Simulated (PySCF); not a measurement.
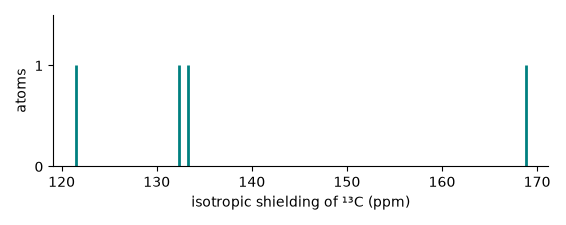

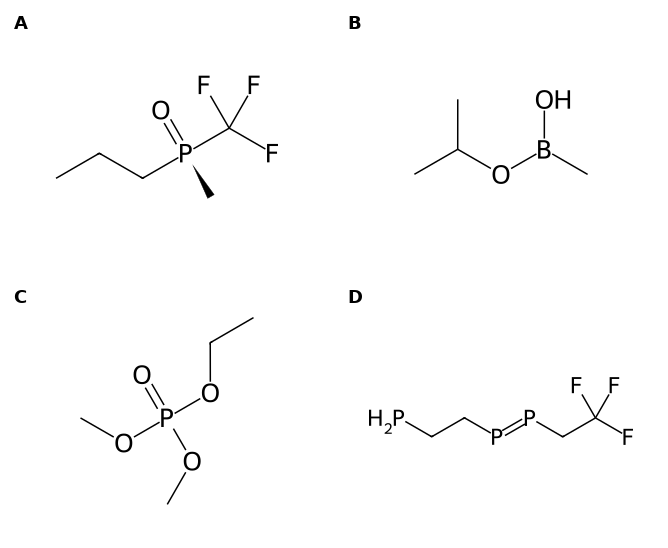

The sticks are computed shieldings of one of the molecules, for one fixed geometry (GFN2-xTB) with near-equal lines merged to their mean. Low shielding means a high chemical shift. Method: GIAO PBE0/pcSseg-1 NMR shielding, non-relativistic, gas phase (PySCF 2.14.0).

Which molecule gives this pattern?

Answer. C, `CCOP(=O)(OC)OC`. Its 4 C atoms give lines at 121.5, 132.4, 133.3, 168.8 ppm.

The geometry is semi-empirical. Around P such bond lengths and angles can be off by a tenth of an ångström or more and by several degrees, and values that hang on the shape move with them.

Time and hardware: 4 timed runs behind this (PBE0/pcSseg-1 NMR shielding; inputs of 18 to 20 atoms) took 20 to 81 s of wall time each, on one thread of Arm Neoverse N1 or Arm Neoverse V1. The hosts were shared with other jobs.
